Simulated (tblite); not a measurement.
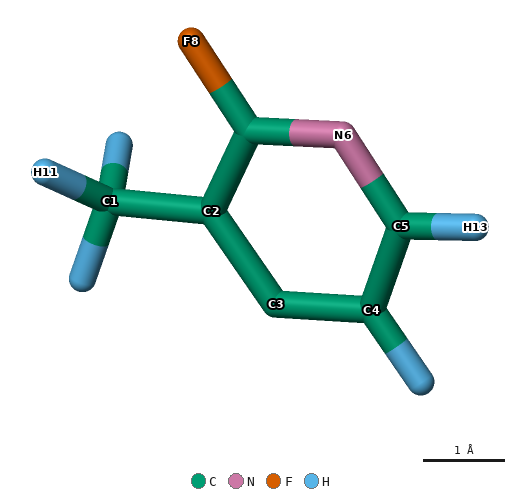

Starting structure of C6H5FN (multiplicity 2). Style: stick. Shown at a tilt.

Theory: GFN2-xTB geometry optimisation, gas phase in tblite.

```xyz
13

C    -2.0285   -0.4682    0.1135
C    -0.5841   -0.1522    0.0497
C     0.3840   -1.1346    0.3396
C     1.7262   -0.8179    0.2434
C     2.0810    0.4571   -0.1124
N     1.1848    1.4281   -0.4093
C    -0.1155    1.0998   -0.3175
F    -1.0032    2.0588   -0.6032
H    -2.4406   -0.5453   -0.8969
H    -2.2254   -1.4140    0.6364
H    -2.5788    0.3147    0.6582
H     2.4751   -1.5775    0.4720
H     3.1205    0.7519   -0.1912
```

Q: Where does the relaxation end?

A: The largest move after the best rigid fit is that of C2, 0.051 Å. Largest moves by element: C 0.051 Å, N 0.050 Å, H 0.041 Å, F 0.037 Å. Among the contacts that change: C2–C3 1.409 → 1.367 Å, C5–N6 1.354 → 1.314 Å, N6–C7 1.344 → 1.304 Å, C4–C5 1.370 → 1.396 Å. Among the angles between lasting bonds that change: C1–C2–C3 120.8° → 125.7°, C2–C3–C4 119.5° → 123.6°, C3–C4–H12 119.5° → 123.1°. After 24 geometry steps the energy has fallen by 4.31 kcal/mol. Cost: 0.11 s on 1 thread of Arm Neoverse V2, with other jobs on the host.

History of the run:

```
step  E − E(0), kcal/mol
   0                0.00
   1               -3.25
   2               -3.83
   3               -4.02
   4               -4.13
   5               -4.17
   6               -4.21
   7               -4.24
   8               -4.25
   9               -4.26
  10               -4.27
  11               -4.27
  12               -4.28
  13               -4.28
  14               -4.29
  15               -4.29
  16               -4.30
  17               -4.30
  18               -4.30
  19               -4.30
  20               -4.30
  21               -4.30
  22               -4.30
  23               -4.30
  24               -4.31
```

Final geometry:

```xyz
13

C    -2.0537   -0.4646    0.1161
C    -0.5835   -0.2024    0.0581
C     0.3998   -1.1132    0.3284
C     1.7335   -0.8288    0.2548
C     2.0727    0.4725   -0.1207
N     1.1668    1.3854   -0.3909
C    -0.0953    1.0674   -0.3078
F    -0.9789    2.0341   -0.5910
H    -2.4617   -0.5222   -0.8930
H    -2.2475   -1.4033    0.6270
H    -2.5634    0.3451    0.6351
H     2.5027   -1.5518    0.4704
H     3.1040    0.7826   -0.2043
```

After the run, drawn alike:

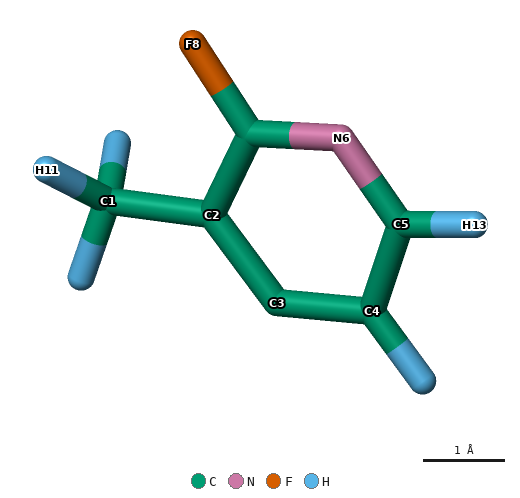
